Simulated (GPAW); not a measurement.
# Optical response of Ca3SiS (model structure)

Aim: the dielectric function of Ca3SiS (model structure), and the optical constants that follow from it. The cell was made here by substitution or stacking, whether or not such a phase is known. It was built so: All Ge replaced by Si and O replaced by S in the Pm-3m structure of Ca3GeO. The cell given below was relaxed beforehand with the unnamed code.

Calculated with GPAW 26.7.0; DFT, PBE, plane-wave PAW (GPAW data sets), scalar-relativistic, RPA, optical limit.

## (1) Starting point

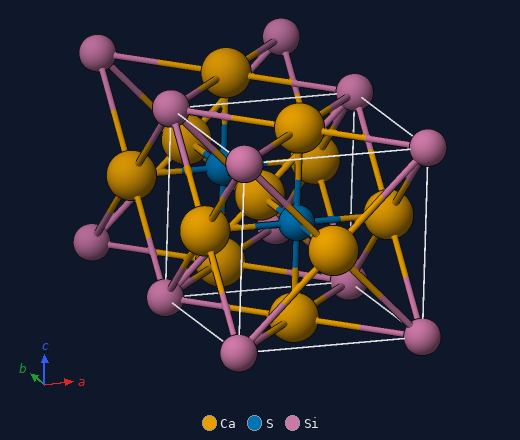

The starting structure, seen slightly off an axis (calcium orange, sulfur blue, silicon pink). 1×2×1 cells are drawn. Some periodic images of atoms are drawn too.

Structure file:

```
Ca S Si
1.0
     5.23178    0.00000    0.00000
     0.00000    5.23178    0.00000
     0.00000    0.00000    5.23178
Ca S Si
3 1 1
Direct
  0.50000 0.00000 0.50000
  0.00000 0.50000 0.50000
  0.50000 0.50000 0.00000
  0.50000 0.50000 0.50000
  0.00000 0.00000 0.00000
```

## (2) Ground state

First the ground state: is it a metal or has it a gap?

This step: DFT, PBE, plane-wave PAW (GPAW data sets), scalar-relativistic, ground state (GPAW 26.7.0).

gs.py reads:

```python
from ase import Atoms
from ase.dft.bandgap import bandgap
from gpaw import GPAW, PW, FermiDirac

atoms = Atoms(['Ca', 'Ca', 'Ca', 'S', 'Si'],
              cell=[[5.23177891, 0.00000000, 0.00000000],
                    [0.00000000, 5.23177891, 0.00000000],
                    [0.00000000, 0.00000000, 5.23177891]],
              scaled_positions=[[0.50000000, 0.00000000, 0.50000000],
                                [1.00000000, 0.50000000, 0.50000000],
                                [0.50000000, 0.50000000, 0.00000000],
                                [0.50000000, 0.50000000, 0.50000000],
                                [0.00000000, 1.00000000, 1.00000000]],
              pbc=[True, True, True])
atoms.calc = GPAW(mode=PW(450), xc='PBE', kpts={'size': (5, 5, 5), 'gamma': True},
                  occupations=FermiDirac(0.05), maxiter=150, txt='gs.txt')
print('energy (eV)', atoms.get_potential_energy())
print('Fermi level (eV)', atoms.calc.get_fermi_level())
print('valence electrons', atoms.calc.get_number_of_electrons())
print('gap (eV)', bandgap(atoms.calc, output=None)[0])
print('direct gap (eV)', bandgap(atoms.calc, direct=True, output=None)[0])
atoms.calc.write('gs.gpw')
```

Started as:

```bash
$ OMP_NUM_THREADS=1 python gs.py
```

Numbers of over 12 decimals in the logs are rounded to 6 here.

The log of the run:

```text
__  _  _
 | _ |_)|_||  |
 |__||  | ||/\| - 26.7.0

Versions:
  Python: 3.12.14
  ASE:    3.29.0
  Numpy:  2.5.5
  Scipy:  1.18.1
  Libxc:  7.0.0

Input parameters:
  mode=PW(ecut=450.000000),
  kpts=MonkhorstPack(size=(5, 5, 5), gamma=True),
  maxiter=150,
  occupations=Occupations(name='fermi-dirac', width=0.05, fixmagmom=False),
  xc=XC(name='PBE')

Diagonalizing LCAO Hamiltonian
Converting LCAO to pw mode
    .------------.
   /|            |
  / |            |
 *  |            |
 | Ca    S       |
 |  |            |
 |  .---Ca-------.
 | /     Ca     /
 |/            /
 Si-----------*

Atoms  # Å, Bohr magnetons
|   | symbol |        x |        y |        z |    initial magnetic moments |
| 0 |     Ca | 2.615889 | 0.000000 | 2.615889 | ( 0.0000,  0.0000,  0.0000) |
| 1 |     Ca | 5.231779 | 2.615889 | 2.615889 | ( 0.0000,  0.0000,  0.0000) |
| 2 |     Ca | 2.615889 | 2.615889 | 0.000000 | ( 0.0000,  0.0000,  0.0000) |
| 3 |      S | 2.615889 | 2.615889 | 2.615889 | ( 0.0000,  0.0000,  0.0000) |
| 4 |     Si | 0.000000 | 5.231779 | 5.231779 | ( 0.0000,  0.0000,  0.0000) |

Unit cell  # Å
| periodic |        x |        y |        z |  lengths |    angles |
|      yes | 5.231779 | 0.000000 | 0.000000 | 5.231779 | 90.000000 |
|      yes | 0.000000 | 5.231779 | 0.000000 | 5.231779 | 90.000000 |
|      yes | 0.000000 | 0.000000 | 5.231779 | 5.231779 | 90.000000 |

Number of symmetries: 48
Symmetry operations  # r_c * U_cc + t_c -> r_c
|    | kind |            matrix            |
|  0 |  E   |  1, 0, 0,  0, 1, 0,  0, 0, 1 |
|  1 |  σ   |  1, 0, 0,  0, 1, 0,  0, 0,-1 |
|  2 |  σ   |  1, 0, 0,  0, 0, 1,  0, 1, 0 |
|  3 |  C4  |  1, 0, 0,  0, 0, 1,  0,-1, 0 |
|  4 |  C4  |  1, 0, 0,  0, 0,-1,  0, 1, 0 |
|  5 |  σ   |  1, 0, 0,  0, 0,-1,  0,-1, 0 |
|  6 |  σ   |  1, 0, 0,  0,-1, 0,  0, 0, 1 |
|  7 |  C2  |  1, 0, 0,  0,-1, 0,  0, 0,-1 |
|  8 |  σ   |  0, 1, 0,  1, 0, 0,  0, 0, 1 |
|  9 |  C2  |  0, 1, 0,  1, 0, 0,  0, 0,-1 |
| 10 |  C3  |  0, 1, 0,  0, 0, 1,  1, 0, 0 |
| 11 |  S6  |  0, 1, 0,  0, 0, 1, -1, 0, 0 |
| 12 |  S6  |  0, 1, 0,  0, 0,-1,  1, 0, 0 |
| 13 |  C3  |  0, 1, 0,  0, 0,-1, -1, 0, 0 |
| 14 |  C4  |  0, 1, 0, -1, 0, 0,  0, 0, 1 |
| 15 |  S4  |  0, 1, 0, -1, 0, 0,  0, 0,-1 |
| 16 |  C3  |  0, 0, 1,  1, 0, 0,  0, 1, 0 |
| 17 |  S6  |  0, 0, 1,  1, 0, 0,  0,-1, 0 |
| 18 |  σ   |  0, 0, 1,  0, 1, 0,  1, 0, 0 |
| 19 |  C4  |  0, 0, 1,  0, 1, 0, -1, 0, 0 |
| 20 |  C2  |  0, 0, 1,  0,-1, 0,  1, 0, 0 |
| 21 |  S4  |  0, 0, 1,  0,-1, 0, -1, 0, 0 |
| 22 |  S6  |  0, 0, 1, -1, 0, 0,  0, 1, 0 |
| 23 |  C3  |  0, 0, 1, -1, 0, 0,  0,-1, 0 |
| 24 |  S6  |  0, 0,-1,  1, 0, 0,  0, 1, 0 |
| 25 |  C3  |  0, 0,-1,  1, 0, 0,  0,-1, 0 |
| 26 |  C4  |  0, 0,-1,  0, 1, 0,  1, 0, 0 |
| 27 |  σ   |  0, 0,-1,  0, 1, 0, -1, 0, 0 |
| 28 |  S4  |  0, 0,-1,  0,-1, 0,  1, 0, 0 |
| 29 |  C2  |  0, 0,-1,  0,-1, 0, -1, 0, 0 |
| 30 |  C3  |  0, 0,-1, -1, 0, 0,  0, 1, 0 |
| 31 |  S6  |  0, 0,-1, -1, 0, 0,  0,-1, 0 |
| 32 |  C4  |  0,-1, 0,  1, 0, 0,  0, 0, 1 |
| 33 |  S4  |  0,-1, 0,  1, 0, 0,  0, 0,-1 |
| 34 |  S6  |  0,-1, 0,  0, 0, 1,  1, 0, 0 |
| 35 |  C3  |  0,-1, 0,  0, 0, 1, -1, 0, 0 |
| 36 |  C3  |  0,-1, 0,  0, 0,-1,  1, 0, 0 |
| 37 |  S6  |  0,-1, 0,  0, 0,-1, -1, 0, 0 |
| 38 |  σ   |  0,-1, 0, -1, 0, 0,  0, 0, 1 |
| 39 |  C2  |  0,-1, 0, -1, 0, 0,  0, 0,-1 |
| 40 |  σ   | -1, 0, 0,  0, 1, 0,  0, 0, 1 |
| 41 |  C2  | -1, 0, 0,  0, 1, 0,  0, 0,-1 |
| 42 |  C2  | -1, 0, 0,  0, 0, 1,  0, 1, 0 |
| 43 |  S4  | -1, 0, 0,  0, 0, 1,  0,-1, 0 |
| 44 |  S4  | -1, 0, 0,  0, 0,-1,  0, 1, 0 |
| 45 |  C2  | -1, 0, 0,  0, 0,-1,  0,-1, 0 |
| 46 |  C2  | -1, 0, 0,  0,-1, 0,  0, 0, 1 |
| 47 |  i   | -1, 0, 0,  0,-1, 0,  0, 0,-1 |

BZ-sampling:
  Number of BZ points: 125
  Number of IBZ points: 10

  Monkhorst-Pack size: [5, 5, 5]
  Monkhorst-Pack shift: [0, 0, 0]

K-points  # in reciprocal-cell coordinates
|   |                                coordinates |     weight |
| 0 | (  0.00000000,   0.00000000,   0.00000000) | 0.00800000 |
| 1 | (  0.20000000,   0.00000000,   0.00000000) | 0.04800000 |
| 2 | (  0.20000000,   0.20000000,   0.00000000) | 0.09600000 |
| 3 | (  0.20000000,   0.20000000,   0.20000000) | 0.06400000 |
| 4 | (  0.40000000,   0.00000000,   0.00000000) | 0.04800000 |
| 5 | (  0.40000000,   0.20000000,   0.00000000) | 0.19200000 |
| 6 | (  0.40000000,   0.20000000,   0.20000000) | 0.19200000 |
| 7 | (  0.40000000,   0.40000000,   0.00000000) | 0.09600000 |
| 8 | (  0.40000000,   0.40000000,   0.20000000) | 0.19200000 |
| 9 | (  0.40000000,   0.40000000,   0.40000000) | 0.06400000 |

Plane wave coefficients: 3116
Cutoff: 450.000000 eV

Spin-components: 1 (collinear spins)
Bands:           23
Projectors:      25
Spin-degeneracy: 2
Datatype:        complex128

Parallelization:
  kpt:    1
  domain: 1
  band:   1

Density:
  Valence electrons: 40.0
  Components: 1
  Grid points: [27 27 27]
  Charge: 0.0  # |e|

Potential:
  Grid points: [27 27 27]

species:
  Ca:
    name:    Calcium
    id:
    Z:       20.0
    valence: 10
    core:    10
    charge:  0.0  # [|e|]
    compensation charges:
      type: gauss
      rc: 0.37  # [Å]
      lmax: 2
    cutoffs:
      filter: 2.10  # [Å]
      core: 1.17  # [Å]
    projectors
    | kind |    occ | energy [eV] | rcut [Å] |
    |   3s |  2.000 |     -47.086 |    1.175 |
    |   4s |  2.000 |      -3.766 |    1.175 |
    |   3p |  6.000 |     -28.008 |    1.154 |
    |    p |        |      -0.797 |    1.154 |
    |    d |        |       0.000 |    0.937 |

    Using partial waves for Ca as LCAO basis

  S:
    name:    Sulfur
    id:
    Z:       16.0
    valence: 6
    core:    10
    charge:  0.0  # [|e|]
    compensation charges:
      type: gauss
      rc: 0.24  # [Å]
      lmax: 2
    cutoffs:
      filter: 1.77  # [Å]
      core: 1.66  # [Å]
    projectors
    | kind |    occ | energy [eV] | rcut [Å] |
    |   3s |  2.000 |     -17.254 |    0.974 |
    |   3p |  4.000 |      -7.008 |    0.979 |
    |    s |        |       9.957 |    0.974 |
    |    p |        |      20.203 |    0.979 |
    |    d |        |       0.000 |    0.900 |

    Using partial waves for S as LCAO basis

  Si:
    name:    Silicon
    id:
    Z:       14.0
    valence: 4
    core:    10
    charge:  0.0  # [|e|]
    compensation charges:
      type: gauss
      rc: 0.33  # [Å]
      lmax: 2
    cutoffs:
      filter: 1.86  # [Å]
      core: 2.06  # [Å]
    projectors
    | kind |    occ | energy [eV] | rcut [Å] |
    |   3s |  2.000 |     -10.812 |    1.058 |
    |   3p |  2.000 |      -4.081 |    1.058 |
    |    s |        |      16.399 |    1.058 |
    |    p |        |      23.130 |    1.058 |
    |    d |        |       0.000 |    1.058 |

    Using partial waves for Si as LCAO basis

Reference energy: -74276.571844  # eV

eigensolver:
  PPCG
  Converge bands: occupied
  niter=2

density mixing:
  MSR1-Mixer
  Pratt-step length: 0.05
  Maximum mixing coefficient: 0.75
  Old densities: 10
  SVD Regularization: 0.005
  Good broyden scale: 1.0
  Trust region scale: 1.0
  Backstep threshold: 4.0
  History deletion threshold: 6.0
  Fourier metric: weight=20.0, sigma=0.015

occupation numbers:
  Fermi-Dirac:
    width: 0.0500  # eV

poisson solver:
  ecut: 3600.000000  # eV

xc functional:
  name: PBE with 2 nearest neighbor stencil

convergence criteria:
- Maximum [total energy] change in last 3 cyles: 0.0005 eV / valence electron
- Maximum integral of absolute [dens]ity change: 0.0001 electrons / valence electron
- Maximum integral of absolute [eigenst]ate change: 4e-08 eV^2 / valence electron
maximum number of iterations: 150

SCF iterations
|iter     |      energy | eigst |  dens |
|iter:   1||  -19.662396 | +0.18 |       |
|iter:   2||  -19.825001 | -1.07 | -1.12 |
|iter:   3||  -19.647678 | -1.12 | -1.17 |
|iter:   4||  -19.633175 | -2.11 | -1.50 |
|iter:   5||  -19.639178c| -2.86 | -1.70 |
|iter:   6||  -19.640539c| -3.60 | -2.35 |
|iter:   7||  -19.640851c| -4.16 | -3.23 |
|iter:   8||  -19.640960c| -4.64 | -3.41 |
|iter:   9||  -19.640988c| -5.20 | -3.74 |
|iter:  10||  -19.641003c| -5.79 | -3.96 |
|iter:  11||  -19.641003c| -6.29 | -4.32c|
|iter:  12||  -19.641004c| -6.99 | -4.87c|
|iter:  13||  -19.641004c| -7.45c| -5.08c|

Converged in 13 steps
SCF loop duration: 18.276 s (1.406 s/step)
Energy contributions relative to reference atoms: (reference = -74276.571844)

Energy contributions:
  Kinetic:          16.775745
  Coulomb:          -8.117016
  Zero:             -1.668159
  External:          0.000000
  Xc:              -26.630632
  Entropy:          -0.001883
  Spinorbit:         0.000000
  ----------------------------
  Free energy:     -19.641945
  Extrapolated:    -19.641004

dipole moment: (5.839526, -5.839529, -5.839529)  # |e|*Ang

Fermi level: 5.045
Eigenvalues  # (at kpt = [0.000, 0.000, 0.000])
| band index |      eig [eV] | occ [0-2] |
|          0 |       -36.940 |     2.000 |
|        ... |               |           |
|         12 |        -9.654 |     2.000 |
|         13 |        -1.745 |     2.000 |
|         14 |         0.573 |     2.000 |
|         15 |         0.573 |     2.000 |
|         16 |         0.573 |     2.000 |
|         17 |         4.955 |     1.716 |
|         18 |         4.955 |     1.716 |
|         19 |         4.955 |     1.716 |
|         20 |         5.113 |     0.410 |
|         21 |         5.113 |     0.410 |
|         22 |         5.462 |     0.000 |

Gap: 0.158 eV
Transition (v -> c):
  (s=0, k=0, n=19, [0.00, 0.00, 0.00]) -> (s=0, k=0, n=20, [0.00, 0.00, 0.00])
No difference between direct/indirect transitions

--- standard output ---
energy (eV) -19.641004
Fermi level (eV) 5.044838
valence electrons 40.0
gap (eV) 0.157796
direct gap (eV) 0.157796
```

It took 20 s on 1 thread of Arm Neoverse V1, shared host; peak memory 0.17 GiB.

Read-outs, printed or worked out from the files:

| Quantity | Value |
| --- | --- |
| energy | -19.64 eV |
| Fermi energy | 5.045 eV |
| gap on the k-mesh | 0.1578 eV |
| direct gap on the mesh | 0.1578 eV |
| electrons | 40 |

There is a gap, 0.16 eV on this mesh (points off the mesh can give less), so no carriers' term is needed.

## (3) Bands for the response

The response needs many more empty bands than the density does.

This step: DFT, PBE, plane-wave PAW (GPAW data sets), scalar-relativistic, bands at fixed density (GPAW 26.7.0).

nscf.py reads:

```python
from ase.dft.bandgap import bandgap
from gpaw import GPAW, FermiDirac

calc = GPAW('gs.gpw').fixed_density(kpts={'size': (6, 6, 6), 'gamma': True}, nbands=55, convergence={'bands': 49},
                                    occupations=FermiDirac(0.001), txt='nscf.txt')
print('gap (eV)', bandgap(calc, output=None)[0])
print('direct gap (eV)', bandgap(calc, direct=True, output=None)[0])
calc.write('full.gpw', mode='all')
```

Started as:

```bash
$ OMP_NUM_THREADS=1 python nscf.py
```

The log of the run:

```text
Diagonalizing LCAO Hamiltonian
Converting LCAO to pw mode
convergence criteria:
- Maximum integral of absolute [eigenst]ate change: 4e-08 eV^2 / valence electron
maximum number of iterations: 150

SCF iterations
|iter     |      energy | eigst |  dens |
|iter:   1||             | +3.26 |       |
|iter:   2||             | +1.96 |       |
|iter:   3||             | +0.98 |       |
|iter:   4||             | -0.25 |       |
|iter:   5||             | -1.35 |       |
|iter:   6||             | -2.36 |       |
|iter:   7||             | -3.25 |       |
|iter:   8||             | -4.17 |       |
|iter:   9||             | -5.01 |       |
|iter:  10||             | -5.92 |       |
|iter:  11||             | -6.73 |       |
|iter:  12||             | -7.44c|       |
SCF steps: 12
  __  _  _
 | _ |_)|_||  |
 |__||  | ||/\| - 26.7.0

Versions:
  Python: 3.12.14
  ASE:    3.29.0
  Numpy:  2.5.5
  Scipy:  1.18.1
  Libxc:  7.0.0

Input parameters:
  mode=PW(ecut=450.000000),
  convergence={'bands': 49},
  gpts=array([27, 27, 27]),
  kpts=MonkhorstPack(size=(6, 6, 6), gamma=True),
  maxiter=150,
  nbands=55,
  occupations=Occupations(name='fermi-dirac', width=0.001, fixmagmom=False),
  parallel={},
  xc=XC(name='PBE')

--- standard output ---
gap (eV) 0.153473
direct gap (eV) 0.153473
```

It took 76 s on 1 thread; peak memory 0.24 GiB.

Read-outs, printed or worked out from the files:

| Item | Value |
| --- | --- |
| gap on the k-mesh | 0.1535 eV |
| direct gap on the mesh | 0.1535 eV |

(Part 1 of 2 ends here.)

[Machine, clock and banner lines and Python warnings are left out of the logs.]

[Logs are printed without paths, hosts, clocks, repeated set-up lines and the standing remarks that a program may print on its own settings, such as how far it seeks lower states.]

[Hosts, paths, dates, database ids (printed as entryN), source tags and the programs' standing remarks are cut or masked in the printed files.]
